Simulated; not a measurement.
# P on the In site in InP: how the atoms around it move

P on the In site in InP, a crystal with space group F4̄3m: charge state +2, in a supercell of 54 atoms. The atoms were relaxed with r²SCAN.

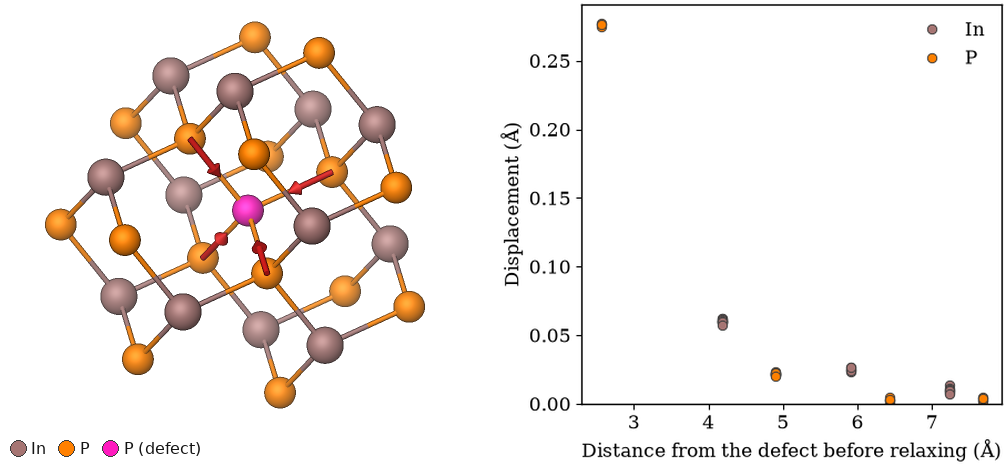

Left: the surroundings of the defect before relaxing, with arrows 5 times as long as the displacements. Right: how far each other atom moves.

The nearest neighbours of the P atom are four P. Their distance from it shrinks from 2.56 to 2.28 Å on average. The largest displacement of another atom is 0.28 Å; beyond 6.3 Å, half the shortest distance between a defect and its periodic image, no atom moves by more than 0.02 Å.

Cost of the run (relaxation of atoms, r2SCAN, In13P14, 54 atoms, charge +2, k-mesh 2×2×2, cutoff 500 eV): 12 min of wall time on 4 threads of Arm Neoverse V2, shared host.
